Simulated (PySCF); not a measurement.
# Geometry relaxation, with input and output: BClO (charge +1)

BClO (boron chloride oxide), charge +1, multiplicity 2, computed with HF/6-31G*, UHF (PySCF 2.14.0).

The atoms were displaced at random from an optimised geometry. The geometry is that of the parent species in another charge or spin state. Figures and captions count atoms from 1; the log counts them from 0 in places.

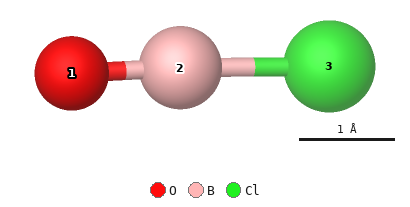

**Figure 1.** The input geometry (ball-and-stick view, seen at a tilt; atoms are numbered from 1 in the order of the input).

## Input (input.py)
```python
import numpy
from pyscf import gto, scf, symm
from pyscf.hessian import thermo
from pyscf.geomopt.geometric_solver import kernel as optimise

molecule = gto.Mole()
molecule.atom = 'O 1.027999 0.615134 0.601977; B 0.116434 0.054696 0.085824; Cl -1.108146 -0.694481 -0.682853'
molecule.basis = '6-31g*'
molecule.verbose = 3
molecule.spin = 1
molecule.max_memory = 1860
molecule.charge = 1
molecule.build()

myscf = scf.UHF(molecule)
myscf.conv_tol = 1e-10
myscf = myscf.newton()
converged, mol_eq = optimise(myscf, maxsteps=80)
print('converged:', converged)
print(mol_eq.tostring())

myscf.reset(mol_eq)
molecule = mol_eq
myscf.kernel()
etot = myscf.e_tot
print('E = %.10f Eh' % etot)
hess = myscf.Hessian().kernel()
modes = thermo.harmonic_analysis(molecule, hess)
print('frequencies (1/cm)', numpy.round(modes['freq_wavenumber'], 1))
symm.geom.TOLERANCE = 1e-3  # for the symmetry number
th = thermo.thermo(myscf, modes['freq_au'], 298.15, 101325)
thermo.dump_thermo(molecule, th)
```

Run as:
```bash
OMP_NUM_THREADS=1 python input.py
```

## What the program printed
```
#|     Arguments passed to driver run_optimizer():      |#
customengine              <pyscf.geomopt.geometric_solver.PySCFEngine object>
maxiter                   80
----------------------------------------------------------
Custom engine selected.
Bonds will be generated from interatomic distances less than 1.20 times sum of covalent radii
9 internal coordinates being used (instead of 9 Cartesians)
Internal coordinate system (atoms numbered from 1):
Distance 1-2
Distance 2-3
LinearAngleX 1-2-3
LinearAngleY 1-2-3
Translation-X 1-3
Translation-Y 1-3
Translation-Z 1-3
Rotation-A 1-3
Rotation-B 1-3
Rotation-C 1-3
<class 'geometric.internal.Distance'> : 2
<class 'geometric.internal.LinearAngle'> : 2
<class 'geometric.internal.TranslationX'> : 1
<class 'geometric.internal.TranslationY'> : 1
<class 'geometric.internal.TranslationZ'> : 1
<class 'geometric.internal.RotationA'> : 1
<class 'geometric.internal.RotationB'> : 1
<class 'geometric.internal.RotationC'> : 1
> ===== Optimization Info: ====
> Job type: Energy minimization
> Maximum number of optimization cycles: 80
> Initial / maximum trust radius (Angstrom): 0.100 / 0.300
> Convergence Criteria:
> Will converge when all 5 criteria are reached:
>  |Delta-E| < 1.00e-06
>  RMS-Grad  < 3.00e-04
>  Max-Grad  < 4.50e-04
>  RMS-Disp  < 1.20e-03
>  Max-Disp  < 1.80e-03
> === End Optimization Info ===

Geometry optimization cycle 1
Cartesian coordinates (Angstrom)
 Atom        New coordinates             dX        dY        dZ
   O   1.027999   0.615134   0.601977    0.000000 -0.000000  0.000000
   B   0.116434   0.054696   0.085824    0.000000  0.000000  0.000000
  Cl  -1.108146  -0.694481  -0.682853    0.000000  0.000000  0.000000

WARN: Mole.unit (angstrom) is changed to Bohr

WARN: HOMO -0.473727485802289 >= LUMO -0.473727485802289

converged SCF energy = -558.691384640611  <S^2> = 0.76204925  2S+1 = 2.0120132
--------------- SecondOrderUHF_Scanner gradients ---------------
         x                y                z
0 O    -0.1368738364    -0.0840743062    -0.0790643037
1 B     0.1468769909     0.0901368204     0.0865064590
2 Cl    -0.0100031545    -0.0060625142    -0.0074421552
----------------------------------------------
cycle 1: E = -558.691384641  dE = -558.691  norm(grad) = 0.26349
Step    0 : Gradient = 1.521e-01/1.928e-01 (rms/max) Energy = -558.6913846406
Hessian Eigenvalues: 5.00000e-02 5.00000e-02 5.00000e-02 ... 2.50000e-01 4.60941e-01 1.11066e+00

Geometry optimization cycle 2
Cartesian coordinates (Angstrom)
 Atom        New coordinates             dX        dY        dZ
   O   1.066242   0.638429   0.628042    0.038243  0.023295  0.026065
   B   0.092795   0.040497   0.065646   -0.023639 -0.014199 -0.020178
  Cl  -1.122749  -0.703577  -0.688739   -0.014603 -0.009096 -0.005886
converged SCF energy = -558.707875905721  <S^2> = 0.75920663  2S+1 = 2.0091855
--------------- SecondOrderUHF_Scanner gradients ---------------
         x                y                z
0 O    -0.0252830917    -0.0154780628    -0.0156610664
1 B     0.0287730861     0.0175728556     0.0186711475
2 Cl    -0.0034899943    -0.0020947928    -0.0030100811
----------------------------------------------
cycle 2: E = -558.707875906  dE = -0.0164913  norm(grad) = 0.0513324
Step    1 : Displace = 3.734e-02/5.181e-02 (rms/max) Trust = 1.000e-01 (=) Grad = 2.964e-02/3.854e-02 (rms/max) E (change) = -558.7078759057 (-1.649e-02) Quality = 1.125
Hessian Eigenvalues: 5.00000e-02 5.00000e-02 5.00000e-02 ... 2.49368e-01 4.55690e-01 9.11843e-01

Geometry optimization cycle 3
Cartesian coordinates (Angstrom)
 Atom        New coordinates             dX        dY        dZ
   O   1.073457   0.642689   0.635697    0.007215  0.004260  0.007655
   B   0.087917   0.037797   0.056800   -0.004878 -0.002700 -0.008845
  Cl  -1.125086  -0.705137  -0.687549   -0.002337 -0.001560  0.001190
converged SCF energy = -558.708719738985  <S^2> = 0.75893026  2S+1 = 2.0089104
--------------- SecondOrderUHF_Scanner gradients ---------------
         x                y                z
0 O    -0.0067046044    -0.0040835117    -0.0045793673
1 B     0.0065324733     0.0039524566     0.0049945123
2 Cl     0.0001721310     0.0001310551    -0.0004151450
----------------------------------------------
cycle 3: E = -558.708719739  dE = -0.000843833  norm(grad) = 0.0128863
Step    2 : Displace = 9.082e-03/1.133e-02 (rms/max) Trust = 1.414e-01 (+) Grad = 7.440e-03/9.124e-03 (rms/max) E (change) = -558.7087197390 (-8.438e-04) Quality = 1.251
Hessian Eigenvalues: 5.00000e-02 5.00000e-02 5.00000e-02 ... 2.45969e-01 4.60465e-01 6.88545e-01

Geometry optimization cycle 4
Cartesian coordinates (Angstrom)
 Atom        New coordinates             dX        dY        dZ
   O   1.076256   0.644278   0.639966    0.002799  0.001589  0.004269
   B   0.087379   0.037690   0.051961   -0.000537 -0.000107 -0.004839
  Cl  -1.127349  -0.706619  -0.686979   -0.002262 -0.001482  0.000571
converged SCF energy = -558.708796120835  <S^2> = 0.75884936  2S+1 = 2.0088299
--------------- SecondOrderUHF_Scanner gradients ---------------
         x                y                z
0 O    -0.0003179567    -0.0001786319    -0.0005224363
1 B     0.0001138483     0.0000402147     0.0006695912
2 Cl     0.0002041084     0.0001384172    -0.0001471549
----------------------------------------------
cycle 4: E = -558.708796121  dE = -7.63818e-05  norm(grad) = 0.000975372
Step    3 : Displace = 4.469e-03/5.311e-03 (rms/max) Trust = 2.000e-01 (+) Grad = 5.631e-04/6.804e-04 (rms/max) E (change) = -558.7087961208 (-7.638e-05) Quality = 1.095
Hessian Eigenvalues: 5.00000e-02 5.00000e-02 5.00000e-02 ... 2.45969e-01 4.63062e-01 6.88435e-01

Geometry optimization cycle 5
Cartesian coordinates (Angstrom)
 Atom        New coordinates             dX        dY        dZ
   O   1.076289   0.644243   0.641112    0.000033 -0.000035  0.001146
   B   0.087867   0.038085   0.050306    0.000488  0.000395 -0.001655
  Cl  -1.127870  -0.706979  -0.686470   -0.000521 -0.000360  0.000509
converged SCF energy = -558.708798548896  <S^2> = 0.75884177  2S+1 = 2.0088223
--------------- SecondOrderUHF_Scanner gradients ---------------
         x                y                z
0 O     0.0002583517     0.0001683717    -0.0000474610
1 B    -0.0003274488    -0.0002188127     0.0001700736
2 Cl     0.0000690971     0.0000504411    -0.0001226126
----------------------------------------------
cycle 5: E = -558.708798549  dE = -2.42806e-06  norm(grad) = 0.000551114
Step    4 : Displace = 1.305e-03/1.774e-03 (rms/max) Trust = 2.828e-01 (+) Grad = 3.182e-04/4.290e-04 (rms/max) E (change) = -558.7087985489 (-2.428e-06) Quality = 1.372
Hessian Eigenvalues: 5.00000e-02 5.00000e-02 5.00000e-02 ... 2.45969e-01 4.60873e-01 8.95520e-01

Geometry optimization cycle 6
Cartesian coordinates (Angstrom)
 Atom        New coordinates             dX        dY        dZ
   O   1.075964   0.643985   0.642111   -0.000325 -0.000258  0.000999
   B   0.088543   0.038602   0.048627    0.000676  0.000517 -0.001679
  Cl  -1.128220  -0.707238  -0.685790   -0.000350 -0.000259  0.000680
converged SCF energy = -558.708799648897  <S^2> = 0.75884119  2S+1 = 2.0088217
--------------- SecondOrderUHF_Scanner gradients ---------------
         x                y                z
0 O     0.0002970114     0.0001851369     0.0001167303
1 B    -0.0002888403    -0.0001825991    -0.0000615909
2 Cl    -0.0000081711    -0.0000025378    -0.0000551394
----------------------------------------------
cycle 6: E = -558.708799649  dE = -1.1e-06  norm(grad) = 0.000509701
Step    5 : Displace = 1.337e-03/1.885e-03 (rms/max) Trust = 3.000e-01 (+) Grad = 2.943e-04/3.689e-04 (rms/max) E (change) = -558.7087996489 (-1.100e-06) Quality = 1.273
Hessian Eigenvalues: 4.99999e-02 5.00000e-02 5.00000e-02 ... 2.45969e-01 4.60557e-01 8.56163e-01

Geometry optimization cycle 7
Cartesian coordinates (Angstrom)
 Atom        New coordinates             dX        dY        dZ
   O   1.075688   0.643791   0.642450   -0.000276 -0.000194  0.000338
   B   0.088883   0.038854   0.047956    0.000340  0.000252 -0.000671
  Cl  -1.128285  -0.707295  -0.685457   -0.000064 -0.000058  0.000333
converged SCF energy = -558.708799867133  <S^2> = 0.75884392  2S+1 = 2.0088245
--------------- SecondOrderUHF_Scanner gradients ---------------
         x                y                z
0 O     0.0000963611     0.0000592105     0.0000552367
1 B    -0.0000847039    -0.0000521735    -0.0000459941
2 Cl    -0.0000116572    -0.0000070369    -0.0000092426
----------------------------------------------
cycle 7: E = -558.708799867  dE = -2.18236e-07  norm(grad) = 0.000167707
```

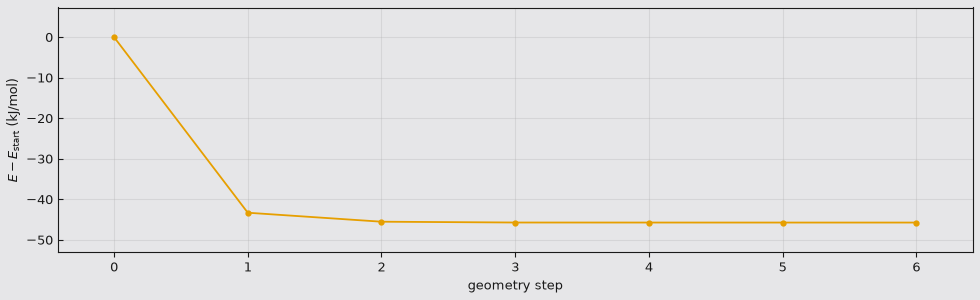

**Figure 2.** Progress of the relaxation, step by step (steps are counted from 0).

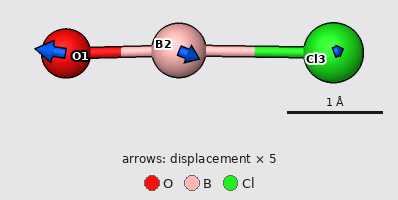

**Figure 3.** The starting structure with the displacements as blue arrows, magnified 5 times (ball-and-stick view, seen on its broad side). The two geometries are laid on each other by the best rigid fit. After 6 geometry steps the energy has fallen by 45.7 kJ/mol. The largest force component goes from 7.6 to 0.005 eV/Å. O1 moves most after the best rigid fit: 0.069 Å. By element the largest moves are O 0.069 Å, B 0.049 Å, Cl 0.024 Å. Among the contacts that change: O1–B2 1.188 → 1.301 Å, B2–Cl3 1.628 → 1.605 Å. Among the angles that change: O1–B2–Cl3 177.6° → 180.0°. (Atoms are counted from 1 in the order of the input.)

```
Step    6 : Displace = 5.701e-04/7.946e-04 (rms/max) Trust = 3.000e-01 (=) Grad = 9.683e-05/1.259e-04 (rms/max) E (change) = -558.7087998671 (-2.182e-07) Quality = 1.163
Hessian Eigenvalues: 4.99999e-02 5.00000e-02 5.00000e-02 ... 2.45969e-01 4.60557e-01 8.56163e-01
Converged! =D

converged: True
O           1.07568820        0.64379080        0.64244962
B           0.08888334        0.03885359        0.04795555
Cl         -1.12828453       -0.70729539       -0.68545716

WARN: HOMO -0.467709069809109 >= LUMO -0.467709069809109

converged SCF energy = -558.708799867136  <S^2> = 0.75884325  2S+1 = 2.0088238
E = -558.7087998671 Eh
frequencies (1/cm) [ 364.6  399.8  768.7 1771.1]
temperature 298.1500 [K]
pressure 101325.00 [Pa]
Rotational constants [GHz] 19072795448.37523 5.18319 5.18319
Symmetry number 1
Zero-point energy (ZPE) 0.00753 [Eh]   19763.876 [J/mol]
                           tot       elec      trans        rot        vib
Entropy [J/mol/K]       242.927      5.763    160.270     67.255      9.639
Cv [J/mol/K]             36.466      0.000     12.472      8.314     15.680
Cp [J/mol/K]             44.780      0.000     20.786      8.314     15.680
Internal energy [J/mol]                      3718.434   2478.956  21718.467
Internal energy [Eh]   -558.69817  -558.70880
Enthalpy [J/mol]                             6197.391   2478.956  21718.467
Enthalpy [Eh]          -558.69722
Gibbs free energy [J/mol]                  -41587.155 -17573.040  18844.574
Gibbs free energy [Eh] -558.72481
```

## Trajectory as extended XYZ (Å, eV, eV/Å), 7 frames, from step=0 to step=6
```
3
Properties=species:S:1:pos:R:3:forces:R:3 step=0 energy=-15202.76706
O     1.0280    0.6151    0.6020    7.0383   4.3233   4.0656
B     0.1164    0.0547    0.0858   -7.5527  -4.6350  -4.4483
Cl   -1.1081   -0.6945   -0.6829    0.5144   0.3117   0.3827
3
Properties=species:S:1:pos:R:3:forces:R:3 step=1 energy=-15203.21581
O     1.0662    0.6384    0.6280    1.3001   0.7959   0.8053
B     0.0928    0.0405    0.0656   -1.4796  -0.9036  -0.9601
Cl   -1.1227   -0.7036   -0.6887    0.1795   0.1077   0.1548
3
Properties=species:S:1:pos:R:3:forces:R:3 step=2 energy=-15203.23877
O     1.0735    0.6427    0.6357    0.3448   0.2100   0.2355
B     0.0879    0.0378    0.0568   -0.3359  -0.2032  -0.2568
Cl   -1.1251   -0.7051   -0.6875   -0.0089  -0.0067   0.0213
3
Properties=species:S:1:pos:R:3:forces:R:3 step=3 energy=-15203.24085
O     1.0763    0.6443    0.6400    0.0163   0.0092   0.0269
B     0.0874    0.0377    0.0520   -0.0059  -0.0021  -0.0344
Cl   -1.1273   -0.7066   -0.6870   -0.0105  -0.0071   0.0076
3
Properties=species:S:1:pos:R:3:forces:R:3 step=4 energy=-15203.24092
O     1.0763    0.6442    0.6411   -0.0133  -0.0087   0.0024
B     0.0879    0.0381    0.0503    0.0168   0.0113  -0.0087
Cl   -1.1279   -0.7070   -0.6865   -0.0036  -0.0026   0.0063
3
Properties=species:S:1:pos:R:3:forces:R:3 step=5 energy=-15203.24095
O     1.0760    0.6440    0.6421   -0.0153  -0.0095  -0.0060
B     0.0885    0.0386    0.0486    0.0149   0.0094   0.0032
Cl   -1.1282   -0.7072   -0.6858    0.0004   0.0001   0.0028
3
Properties=species:S:1:pos:R:3:forces:R:3 step=6 energy=-15203.24095
O     1.0757    0.6438    0.6424   -0.0050  -0.0030  -0.0028
B     0.0889    0.0389    0.0480    0.0044   0.0027   0.0024
Cl   -1.1283   -0.7073   -0.6855    0.0006   0.0004   0.0005
```

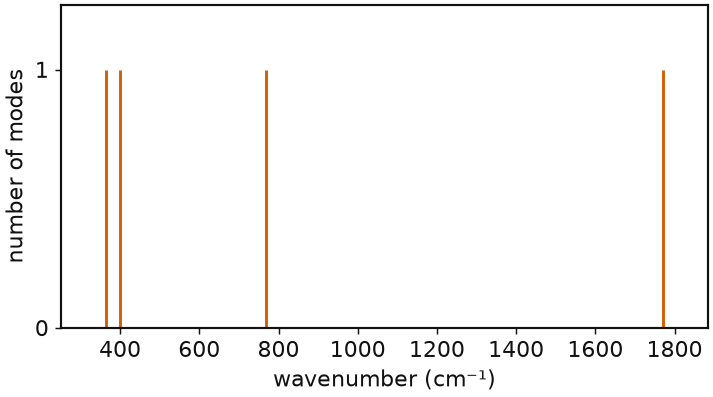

**Figure 4.** Harmonic vibrational wavenumbers from the force constants; neighbouring modes closer than 6 cm⁻¹ are counted in one stick. 4 modes from 365 to 1771 cm⁻¹, none imaginary.

## Summary

- outcome: converged
- total energy: −558.708800 hartree
- basis functions: 46
- ⟨S²⟩: 0.759
- zero-point energy: 0.007528 hartree
- wavenumbers, lowest and highest: 365 and 1771 cm⁻¹
- hardware: 1 thread of Intel Xeon (Granite Rapids), 64 GiB of memory available, shared host
- wall time: 14 s
- peak memory: 0.13 GiB

The record of the run, not the program, notes: dipole of an ion depends on the origin.
